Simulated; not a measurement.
# Molecular dynamics, with input and output: C₃H₈O₂Si (part 1 of 5)

- system: C₃H₈O₂Si
- method: RHF/def2-SVP

It belongs to a series of runs on one base structure; here: dynamics from the highest image of the converged band. Figures and captions count atoms from 1; the log counts them from 0 in places.

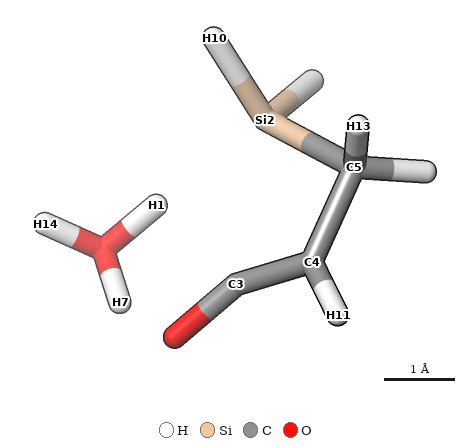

Fig. 1: The input geometry (stick view, seen at a tilt; atoms are numbered from 1 in the order of the input). Bond lengths as drawn: C–C 1.32 to 1.50 Å, C–H 1.09 Å, C–O 1.20 Å, C–Si 1.91 Å, H–O 0.95 to 1.05 Å and H–Si 1.50 Å.

### Summary

| quantity | value |
| --- | --- |
| outcome | finished |
| mean temperature over the second half | 1381 K |
| trajectory | 200 steps, 100 fs |
| ensemble | nve |
| temperature in the input | 300.0 K |
| time step | 0.5 fs |
| potential energy (last step) | −15142.4273 eV |
| mean-field energy (last step) | −15142.4273 eV |
| largest force (length of the vector) (last step) | 10.083 eV/Å |
| hardware | 2 threads of Arm Neoverse V1, 24 GiB of memory available, shared host |
| wall time | 7.2 min (CPU time 14 min) |
| peak memory | 0.29 GiB |

### Notes

So short a trajectory is not equilibrated.

### Input
```yaml
crystal:
  periodic: [false, false, false]
  atoms:
    - { symbol: H, position_ang: [-0.641664, 1.445994, 0.873041] }
    - { symbol: Si, position_ang: [-0.788427, 0.284413, -1.00778] }
    - { symbol: C, position_ang: [0.795898, -0.457824, 0.80105] }
    - { symbol: C, position_ang: [0.879045, -1.463685, -0.052538] }
    - { symbol: C, position_ang: [0.022836, -1.426658, -1.286266] }
    - { symbol: O, position_ang: [1.100868, 0.114978, 1.813709] }
    - { symbol: H, position_ang: [0.252974, 1.295542, 2.077652] }
    - { symbol: O, position_ang: [-0.444661, 1.960624, 1.762642] }
    - { symbol: H, position_ang: [-2.279455, 0.21825, -1.129172] }
    - { symbol: H, position_ang: [-0.371087, 1.243938, -2.080048] }
    - { symbol: H, position_ang: [1.570197, -2.262185, 0.208957] }
    - { symbol: H, position_ang: [-0.700584, -2.246057, -1.31084] }
    - { symbol: H, position_ang: [0.611661, -1.483144, -2.205375] }
    - { symbol: H, position_ang: [-0.007702, 2.775712, 1.534967] }
basis:
  gaussian: { orbitals: def2-SVP }
hamiltonian:
  xc: hf
md:
  timestep: 0.5
  n_steps: 200
  ensemble: nve
  temperature: 300.0
  initial_velocities: maxwell_boltzmann
  seed: 2888
```

Run as:
```bash
dft run input.yaml --threads 2 --pin off --max-ram 3072MiB --backend cpu --events-out ev --progress --plain --runs-dir out
```

### Output
```
Engine: dft, aarch64-unknown-linux-gnu
Functional definition: HF
  exchange = exact_x
  correlation = 0
1394 factors; integrals over basis functions are off by at most 3.3e-4 eV
mean field evaluation 1: about -15137.7382 eV, gradient 4.0e1 eV
mean field evaluation 2: about -15137.8549 eV, gradient 4.0e1 eV
mean field evaluation 4: about -15141.7703 eV, gradient 4.7e0 eV
mean field evaluation 8: about -15141.8517 eV, gradient 2.5e-1 eV
mean field evaluation 16: about -15130.2568 eV, gradient 3.5e1 eV
mean field -15141.85267039 eV, -556.4528221205 hartree, gradient 1.8e-5 eV, S^2 0.000000; 0 other end points of the search recorded, 0 dependent functions left out
the calculation of the forces begins
reference -15141.85267039 eV, -556.4528221205 hartree; 28, 28 occupied and 100, 100 virtual orbitals, 1394 factors
md step     0: t =     0.00 fs  T =   300.0 K  F+E_penalty+E_count = -15141.85267039 eV  E_kin = 0.465336 eV  conserved = -15141.38733439 eV  (44 SCF iters)
these checks for a lower state are left out or cut short: starts, cluster_reference, orbital_swaps, neighbouring_geometries, increment
1394 factors; integrals over basis functions are off by at most 3.3e-4 eV
mean field -15141.84203043 eV, -556.4524311093 hartree, gradient 3.7e-5 eV, S^2 0.000000; 0 other end points of the search recorded, 0 dependent functions left out
the calculation of the forces begins
reference -15141.84203043 eV, -556.4524311093 hartree; 28, 28 occupied and 100, 100 virtual orbitals, 1394 factors
md step     1: t =     0.50 fs  T =   293.3 K  F+E_penalty+E_count = -15141.84203043 eV  E_kin = 0.454870 eV  conserved = -15141.38716019 eV  (39 SCF iters)
[... from here on the SCF iterations and repeated set-up lines of each step are left out, up to the last step ...]
md step     2: t =     1.00 fs  T =   274.3 K  F+E_penalty+E_count = -15141.81216319 eV  E_kin = 0.425411 eV  conserved = -15141.38675259 eV  (40 SCF iters)
md step     3: t =     1.50 fs  T =   247.0 K  F+E_penalty+E_count = -15141.76937273 eV  E_kin = 0.383140 eV  conserved = -15141.38623294 eV  (40 SCF iters)
md step     4: t =     2.00 fs  T =   216.6 K  F+E_penalty+E_count = -15141.72177283 eV  E_kin = 0.336037 eV  conserved = -15141.38573625 eV  (40 SCF iters)
md step     5: t =     2.50 fs  T =   188.1 K  F+E_penalty+E_count = -15141.67716798 eV  E_kin = 0.291795 eV  conserved = -15141.38537260 eV  (40 SCF iters)
md step     6: t =     3.00 fs  T =   165.1 K  F+E_penalty+E_count = -15141.64132266 eV  E_kin = 0.256124 eV  conserved = -15141.38519819 eV  (41 SCF iters)
md step     7: t =     3.50 fs  T =   149.5 K  F+E_penalty+E_count = -15141.61704713 eV  E_kin = 0.231836 eV  conserved = -15141.38521117 eV  (40 SCF iters)
md step     8: t =     4.00 fs  T =   141.1 K  F+E_penalty+E_count = -15141.60419564 eV  E_kin = 0.218830 eV  conserved = -15141.38536558 eV  (41 SCF iters)
md step     9: t =     4.50 fs  T =   138.5 K  F+E_penalty+E_count = -15141.60038112 eV  E_kin = 0.214789 eV  conserved = -15141.38559208 eV  (40 SCF iters)
md step    10: t =     5.00 fs  T =   139.4 K  F+E_penalty+E_count = -15141.60207694 eV  E_kin = 0.216260 eV  conserved = -15141.38581681 eV  (39 SCF iters)
md step    11: t =     5.50 fs  T =   141.7 K  F+E_penalty+E_count = -15141.60580245 eV  E_kin = 0.219828 eV  conserved = -15141.38597439 eV  (40 SCF iters)
md step    12: t =     6.00 fs  T =   143.9 K  F+E_penalty+E_count = -15141.60916071 eV  E_kin = 0.223139 eV  conserved = -15141.38602189 eV  (39 SCF iters)
md step    13: t =     6.50 fs  T =   145.4 K  F+E_penalty+E_count = -15141.61149124 eV  E_kin = 0.225533 eV  conserved = -15141.38595800 eV  (39 SCF iters)
md step    14: t =     7.00 fs  T =   147.0 K  F+E_penalty+E_count = -15141.61385082 eV  E_kin = 0.228015 eV  conserved = -15141.38583617 eV  (39 SCF iters)
md step    15: t =     7.50 fs  T =   149.8 K  F+E_penalty+E_count = -15141.61814569 eV  E_kin = 0.232391 eV  conserved = -15141.38575438 eV  (40 SCF iters)
md step    16: t =     8.00 fs  T =   154.6 K  F+E_penalty+E_count = -15141.62562907 eV  E_kin = 0.239826 eV  conserved = -15141.38580337 eV  (40 SCF iters)
md step    17: t =     8.50 fs  T =   160.9 K  F+E_penalty+E_count = -15141.63552881 eV  E_kin = 0.249520 eV  conserved = -15141.38600852 eV  (39 SCF iters)
md step    18: t =     9.00 fs  T =   166.6 K  F+E_penalty+E_count = -15141.64470950 eV  E_kin = 0.258414 eV  conserved = -15141.38629596 eV  (40 SCF iters)
md step    19: t =     9.50 fs  T =   169.1 K  F+E_penalty+E_count = -15141.64878482 eV  E_kin = 0.262253 eV  conserved = -15141.38653171 eV  (39 SCF iters)
md step    20: t =    10.00 fs  T =   166.0 K  F+E_penalty+E_count = -15141.64414344 eV  E_kin = 0.257549 eV  conserved = -15141.38659478 eV  (39 SCF iters)
md step    21: t =    10.50 fs  T =   156.9 K  F+E_penalty+E_count = -15141.62980015 eV  E_kin = 0.243362 eV  conserved = -15141.38643808 eV  (39 SCF iters)
md step    22: t =    11.00 fs  T =   143.2 K  F+E_penalty+E_count = -15141.60814723 eV  E_kin = 0.222043 eV  conserved = -15141.38610393 eV  (43 SCF iters)
md step    23: t =    11.50 fs  T =   128.1 K  F+E_penalty+E_count = -15141.58432999 eV  E_kin = 0.198629 eV  conserved = -15141.38570116 eV  (40 SCF iters)
md step    24: t =    12.00 fs  T =   115.5 K  F+E_penalty+E_count = -15141.56458374 eV  E_kin = 0.179223 eV  conserved = -15141.38536047 eV  (39 SCF iters)
md step    25: t =    12.50 fs  T =   109.0 K  F+E_penalty+E_count = -15141.55420966 eV  E_kin = 0.169022 eV  conserved = -15141.38518801 eV  (40 SCF iters)
md step    26: t =    13.00 fs  T =   110.0 K  F+E_penalty+E_count = -15141.55591437 eV  E_kin = 0.170684 eV  conserved = -15141.38523074 eV  (40 SCF iters)
md step    27: t =    13.50 fs  T =   118.4 K  F+E_penalty+E_count = -15141.56906011 eV  E_kin = 0.183596 eV  conserved = -15141.38546407 eV  (39 SCF iters)
md step    28: t =    14.00 fs  T =   131.7 K  F+E_penalty+E_count = -15141.59002683 eV  E_kin = 0.204221 eV  conserved = -15141.38580545 eV  (41 SCF iters)
md step    29: t =    14.50 fs  T =   146.6 K  F+E_penalty+E_count = -15141.61348968 eV  E_kin = 0.227344 eV  conserved = -15141.38614519 eV  (40 SCF iters)
md step    30: t =    15.00 fs  T =   159.7 K  F+E_penalty+E_count = -15141.63414032 eV  E_kin = 0.247760 eV  conserved = -15141.38638030 eV  (40 SCF iters)
md step    31: t =    15.50 fs  T =   168.8 K  F+E_penalty+E_count = -15141.64832396 eV  E_kin = 0.261884 eV  conserved = -15141.38643973 eV  (40 SCF iters)
md step    32: t =    16.00 fs  T =   173.3 K  F+E_penalty+E_count = -15141.65517804 eV  E_kin = 0.268880 eV  conserved = -15141.38629793 eV  (39 SCF iters)
md step    33: t =    16.50 fs  T =   174.7 K  F+E_penalty+E_count = -15141.65701771 eV  E_kin = 0.271032 eV  conserved = -15141.38598606 eV  (39 SCF iters)
md step    34: t =    17.00 fs  T =   176.2 K  F+E_penalty+E_count = -15141.65882344 eV  E_kin = 0.273235 eV  conserved = -15141.38558874 eV  (38 SCF iters)
md step    35: t =    17.50 fs  T =   181.6 K  F+E_penalty+E_count = -15141.66686584 eV  E_kin = 0.281636 eV  conserved = -15141.38523023 eV  (39 SCF iters)
md step    36: t =    18.00 fs  T =   194.5 K  F+E_penalty+E_count = -15141.68676076 eV  E_kin = 0.301732 eV  conserved = -15141.38502854 eV  (40 SCF iters)
md step    37: t =    18.50 fs  T =   217.0 K  F+E_penalty+E_count = -15141.72164887 eV  E_kin = 0.336611 eV  conserved = -15141.38503803 eV  (41 SCF iters)
md step    38: t =    19.00 fs  T =   249.0 K  F+E_penalty+E_count = -15141.77138855 eV  E_kin = 0.386183 eV  conserved = -15141.38520604 eV  (39 SCF iters)
md step    39: t =    19.50 fs  T =   288.8 K  F+E_penalty+E_count = -15141.83338331 eV  E_kin = 0.447999 eV  conserved = -15141.38538438 eV  (38 SCF iters)
md step    40: t =    20.00 fs  T =   334.9 K  F+E_penalty+E_count = -15141.90487176 eV  E_kin = 0.519480 eV  conserved = -15141.38539203 eV  (38 SCF iters)
md step    41: t =    20.50 fs  T =   387.2 K  F+E_penalty+E_count = -15141.98572248 eV  E_kin = 0.600625 eV  conserved = -15141.38509794 eV  (37 SCF iters)
md step    42: t =    21.00 fs  T =   448.7 K  F+E_penalty+E_count = -15142.08050049 eV  E_kin = 0.696015 eV  conserved = -15141.38448507 eV  (37 SCF iters)
md step    43: t =    21.50 fs  T =   525.5 K  F+E_penalty+E_count = -15142.19882665 eV  E_kin = 0.815120 eV  conserved = -15141.38370667 eV  (38 SCF iters)
md step    44: t =    22.00 fs  T =   625.4 K  F+E_penalty+E_count = -15142.35320599 eV  E_kin = 0.970028 eV  conserved = -15141.38317822 eV  (37 SCF iters)
md step    45: t =    22.50 fs  T =   753.8 K  F+E_penalty+E_count = -15142.55299728 eV  E_kin = 1.169229 eV  conserved = -15141.38376781 eV  (39 SCF iters)
md step    46: t =    23.00 fs  T =   905.8 K  F+E_penalty+E_count = -15142.79203049 eV  E_kin = 1.405034 eV  conserved = -15141.38699626 eV  (36 SCF iters)
md step    47: t =    23.50 fs  T =  1052.9 K  F+E_penalty+E_count = -15143.02783240 eV  E_kin = 1.633158 eV  conserved = -15141.39467397 eV  (37 SCF iters)
md step    48: t =    24.00 fs  T =  1131.1 K  F+E_penalty+E_count = -15143.16066715 eV  E_kin = 1.754544 eV  conserved = -15141.40612286 eV  (35 SCF iters)
md step    49: t =    24.50 fs  T =  1061.6 K  F+E_penalty+E_count = -15143.05783689 eV  E_kin = 1.646744 eV  conserved = -15141.41109244 eV  (36 SCF iters)
md step    50: t =    25.00 fs  T =   853.5 K  F+E_penalty+E_count = -15142.71504941 eV  E_kin = 1.323887 eV  conserved = -15141.39116255 eV  (35 SCF iters)
md step    51: t =    25.50 fs  T =   714.3 K  F+E_penalty+E_count = -15142.47151122 eV  E_kin = 1.108004 eV  conserved = -15141.36350703 eV  (35 SCF iters)
md step    52: t =    26.00 fs  T =   856.5 K  F+E_penalty+E_count = -15142.70719227 eV  E_kin = 1.328506 eV  conserved = -15141.37868610 eV  (34 SCF iters)
md step    53: t =    26.50 fs  T =  1167.2 K  F+E_penalty+E_count = -15143.21831005 eV  E_kin = 1.810513 eV  conserved = -15141.40779675 eV  (34 SCF iters)
md step    54: t =    27.00 fs  T =  1387.2 K  F+E_penalty+E_count = -15143.56335040 eV  E_kin = 2.151724 eV  conserved = -15141.41162644 eV  (34 SCF iters)
md step    55: t =    27.50 fs  T =  1428.8 K  F+E_penalty+E_count = -15143.61805855 eV  E_kin = 2.216255 eV  conserved = -15141.40180306 eV  (35 SCF iters)
md step    56: t =    28.00 fs  T =  1349.3 K  F+E_penalty+E_count = -15143.48552409 eV  E_kin = 2.092904 eV  conserved = -15141.39261969 eV  (34 SCF iters)
md step    57: t =    28.50 fs  T =  1226.3 K  F+E_penalty+E_count = -15143.28932037 eV  E_kin = 1.902102 eV  conserved = -15141.38721860 eV  (34 SCF iters)
md step    58: t =    29.00 fs  T =  1111.6 K  F+E_penalty+E_count = -15143.10889382 eV  E_kin = 1.724302 eV  conserved = -15141.38459170 eV  (35 SCF iters)
md step    59: t =    29.50 fs  T =  1032.7 K  F+E_penalty+E_count = -15142.98527623 eV  E_kin = 1.601779 eV  conserved = -15141.38349743 eV  (36 SCF iters)
md step    60: t =    30.00 fs  T =  1001.5 K  F+E_penalty+E_count = -15142.93661218 eV  E_kin = 1.553437 eV  conserved = -15141.38317542 eV  (37 SCF iters)
md step    61: t =    30.50 fs  T =  1022.2 K  F+E_penalty+E_count = -15142.96875408 eV  E_kin = 1.585497 eV  conserved = -15141.38325696 eV  (37 SCF iters)
md step    62: t =    31.00 fs  T =  1094.0 K  F+E_penalty+E_count = -15143.08068146 eV  E_kin = 1.696982 eV  conserved = -15141.38369926 eV  (37 SCF iters)
md step    63: t =    31.50 fs  T =  1212.3 K  F+E_penalty+E_count = -15143.26525561 eV  E_kin = 1.880368 eV  conserved = -15141.38488712 eV  (36 SCF iters)
md step    64: t =    32.00 fs  T =  1364.2 K  F+E_penalty+E_count = -15143.50382414 eV  E_kin = 2.115963 eV  conserved = -15141.38786113 eV  (35 SCF iters)
md step    65: t =    32.50 fs  T =  1519.9 K  F+E_penalty+E_count = -15143.75188191 eV  E_kin = 2.357514 eV  conserved = -15141.39436750 eV  (34 SCF iters)
md step    66: t =    33.00 fs  T =  1619.4 K  F+E_penalty+E_count = -15143.91730225 eV  E_kin = 2.511925 eV  conserved = -15141.40537769 eV  (34 SCF iters)
md step    67: t =    33.50 fs  T =  1575.9 K  F+E_penalty+E_count = -15143.85919395 eV  E_kin = 2.444462 eV  conserved = -15141.41473222 eV  (34 SCF iters)
md step    68: t =    34.00 fs  T =  1353.0 K  F+E_penalty+E_count = -15143.50077416 eV  E_kin = 2.098680 eV  conserved = -15141.40209388 eV  (37 SCF iters)
md step    69: t =    34.50 fs  T =  1117.9 K  F+E_penalty+E_count = -15143.10012468 eV  E_kin = 1.734059 eV  conserved = -15141.36606578 eV  (34 SCF iters)
md step    70: t =    35.00 fs  T =  1160.0 K  F+E_penalty+E_count = -15143.16751665 eV  E_kin = 1.799286 eV  conserved = -15141.36823106 eV  (34 SCF iters)
md step    71: t =    35.50 fs  T =  1461.5 K  F+E_penalty+E_count = -15143.67258225 eV  E_kin = 2.266940 eV  conserved = -15141.40564247 eV  (35 SCF iters)
md step    72: t =    36.00 fs  T =  1717.2 K  F+E_penalty+E_count = -15144.08083379 eV  E_kin = 2.663586 eV  conserved = -15141.41724807 eV  (34 SCF iters)
md step    73: t =    36.50 fs  T =  1767.5 K  F+E_penalty+E_count = -15144.14838041 eV  E_kin = 2.741578 eV  conserved = -15141.40680228 eV  (34 SCF iters)
md step    74: t =    37.00 fs  T =  1661.6 K  F+E_penalty+E_count = -15143.97216343 eV  E_kin = 2.577378 eV  conserved = -15141.39478514 eV  (34 SCF iters)
md step    75: t =    37.50 fs  T =  1499.1 K  F+E_penalty+E_count = -15143.71270772 eV  E_kin = 2.325348 eV  conserved = -15141.38736018 eV  (34 SCF iters)
md step    76: t =    38.00 fs  T =  1351.3 K  F+E_penalty+E_count = -15143.47970926 eV  E_kin = 2.095958 eV  conserved = -15141.38375165 eV  (34 SCF iters)
md step    77: t =    38.50 fs  T =  1255.4 K  F+E_penalty+E_count = -15143.32968039 eV  E_kin = 1.947293 eV  conserved = -15141.38238718 eV  (36 SCF iters)
md step    78: t =    39.00 fs  T =  1226.7 K  F+E_penalty+E_count = -15143.28499013 eV  E_kin = 1.902685 eV  conserved = -15141.38230505 eV  (36 SCF iters)
md step    79: t =    39.50 fs  T =  1266.4 K  F+E_penalty+E_count = -15143.34735712 eV  E_kin = 1.964270 eV  conserved = -15141.38308746 eV  (36 SCF iters)
md step    80: t =    40.00 fs  T =  1366.4 K  F+E_penalty+E_count = -15143.50418519 eV  E_kin = 2.119469 eV  conserved = -15141.38471600 eV  (35 SCF iters)
md step    81: t =    40.50 fs  T =  1509.5 K  F+E_penalty+E_count = -15143.72910469 eV  E_kin = 2.341390 eV  conserved = -15141.38771482 eV  (34 SCF iters)
md step    82: t =    41.00 fs  T =  1664.1 K  F+E_penalty+E_count = -15143.97474844 eV  E_kin = 2.581271 eV  conserved = -15141.39347793 eV  (34 SCF iters)
md step    83: t =    41.50 fs  T =  1773.6 K  F+E_penalty+E_count = -15144.15476034 eV  E_kin = 2.751042 eV  conserved = -15141.40371872 eV  (34 SCF iters)
md step    84: t =    42.00 fs  T =  1749.2 K  F+E_penalty+E_count = -15144.12896543 eV  E_kin = 2.713168 eV  conserved = -15141.41579736 eV  (34 SCF iters)
md step    85: t =    42.50 fs  T =  1517.4 K  F+E_penalty+E_count = -15143.76652300 eV  E_kin = 2.353736 eV  conserved = -15141.41278732 eV  (33 SCF iters)
md step    86: t =    43.00 fs  T =  1172.2 K  F+E_penalty+E_count = -15143.19632100 eV  E_kin = 1.818172 eV  conserved = -15141.37814885 eV  (33 SCF iters)
md step    87: t =    43.50 fs  T =  1020.8 K  F+E_penalty+E_count = -15142.94404462 eV  E_kin = 1.583432 eV  conserved = -15141.36061308 eV  (34 SCF iters)
md step    88: t =    44.00 fs  T =  1190.7 K  F+E_penalty+E_count = -15143.24229946 eV  E_kin = 1.846911 eV  conserved = -15141.39538868 eV  (33 SCF iters)
md step    89: t =    44.50 fs  T =  1417.2 K  F+E_penalty+E_count = -15143.61542923 eV  E_kin = 2.198315 eV  conserved = -15141.41711439 eV  (33 SCF iters)
md step    90: t =    45.00 fs  T =  1466.2 K  F+E_penalty+E_count = -15143.68393188 eV  E_kin = 2.274236 eV  conserved = -15141.40969597 eV  (37 SCF iters)
md step    91: t =    45.50 fs  T =  1345.5 K  F+E_penalty+E_count = -15143.48332643 eV  E_kin = 2.087041 eV  conserved = -15141.39628575 eV  (34 SCF iters)
md step    92: t =    46.00 fs  T =  1158.0 K  F+E_penalty+E_count = -15143.18357134 eV  E_kin = 1.796229 eV  conserved = -15141.38734278 eV  (34 SCF iters)
md step    93: t =    46.50 fs  T =   986.6 K  F+E_penalty+E_count = -15142.91339357 eV  E_kin = 1.530349 eV  conserved = -15141.38304491 eV  (34 SCF iters)
md step    94: t =    47.00 fs  T =   875.1 K  F+E_penalty+E_count = -15142.73887526 eV  E_kin = 1.357334 eV  conserved = -15141.38154149 eV  (35 SCF iters)
md step    95: t =    47.50 fs  T =   840.1 K  F+E_penalty+E_count = -15142.68449676 eV  E_kin = 1.303063 eV  conserved = -15141.38143387 eV  (35 SCF iters)
md step    96: t =    48.00 fs  T =   883.6 K  F+E_penalty+E_count = -15142.75256450 eV  E_kin = 1.370571 eV  conserved = -15141.38199357 eV  (35 SCF iters)
md step    97: t =    48.50 fs  T =   999.8 K  F+E_penalty+E_count = -15142.93396069 eV  E_kin = 1.550842 eV  conserved = -15141.38311822 eV  (35 SCF iters)
md step    98: t =    49.00 fs  T =  1176.1 K  F+E_penalty+E_count = -15143.20974637 eV  E_kin = 1.824285 eV  conserved = -15141.38546165 eV  (35 SCF iters)
md step    99: t =    49.50 fs  T =  1386.9 K  F+E_penalty+E_count = -15143.54181802 eV  E_kin = 2.151255 eV  conserved = -15141.39056279 eV  (35 SCF iters)
md step   100: t =    50.00 fs  T =  1580.9 K  F+E_penalty+E_count = -15143.85228180 eV  E_kin = 2.452157 eV  conserved = -15141.40012454 eV  (34 SCF iters)
md step   101: t =    50.50 fs  T =  1672.5 K  F+E_penalty+E_count = -15144.00643915 eV  E_kin = 2.594177 eV  conserved = -15141.41226253 eV  (33 SCF iters)
md step   102: t =    51.00 fs  T =  1576.9 K  F+E_penalty+E_count = -15143.85950164 eV  E_kin = 2.445935 eV  conserved = -15141.41356701 eV  (34 SCF iters)
md step   103: t =    51.50 fs  T =  1337.2 K  F+E_penalty+E_count = -15143.46077711 eV  E_kin = 2.074149 eV  conserved = -15141.38662851 eV  (33 SCF iters)
md step   104: t =    52.00 fs  T =  1205.6 K  F+E_penalty+E_count = -15143.23295963 eV  E_kin = 1.869970 eV  conserved = -15141.36298947 eV  (35 SCF iters)
md step   105: t =    52.50 fs  T =  1358.0 K  F+E_penalty+E_count = -15143.49361557 eV  E_kin = 2.106386 eV  conserved = -15141.38722990 eV  (35 SCF iters)
md step   106: t =    53.00 fs  T =  1615.5 K  F+E_penalty+E_count = -15143.91829022 eV  E_kin = 2.505762 eV  conserved = -15141.41252855 eV  (33 SCF iters)
md step   107: t =    53.50 fs  T =  1736.8 K  F+E_penalty+E_count = -15144.10446143 eV  E_kin = 2.694036 eV  conserved = -15141.41042565 eV  (33 SCF iters)
md step   108: t =    54.00 fs  T =  1687.1 K  F+E_penalty+E_count = -15144.01537913 eV  E_kin = 2.616824 eV  conserved = -15141.39855557 eV  (34 SCF iters)
```
